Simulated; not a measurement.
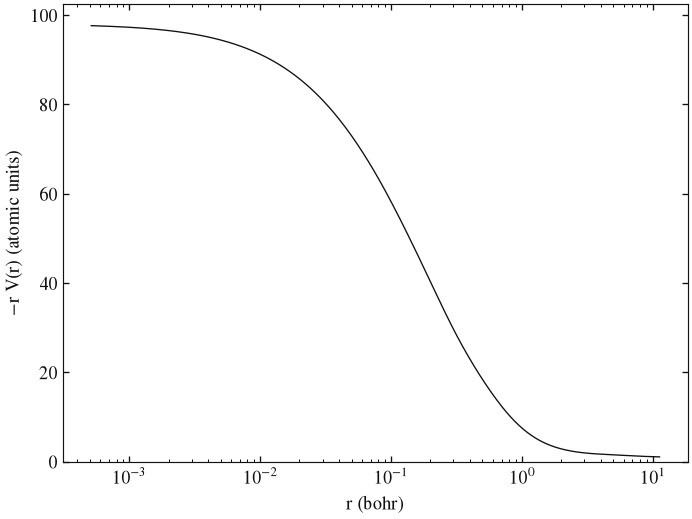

System: the Cf⁺ ion, configuration [Rn] 5f10 7s1. The calculation used the in-house radial solver at this level: scalar-relativistic Kohn-Sham, LDA (Slater exchange, Perdew-Wang correlation), spin-unpolarised, spherical densities, point nucleus.

The plot shows the screened charge −r V(r) of the Kohn-Sham potential.

Describe it and give its main numbers.

Close to the nucleus it reaches 97.6, near the nuclear charge 98. It falls through 49.5, midway between the nuclear and the ionic charge, at r = 0.14 bohr, and stands at 1.05 at the end of the plot (r = 11 bohr); the net charge is +1. The exact potential would level off one unit above the net charge.

The run behind this took 0.2 s on one thread of Arm Neoverse V2. The host was shared with other jobs.
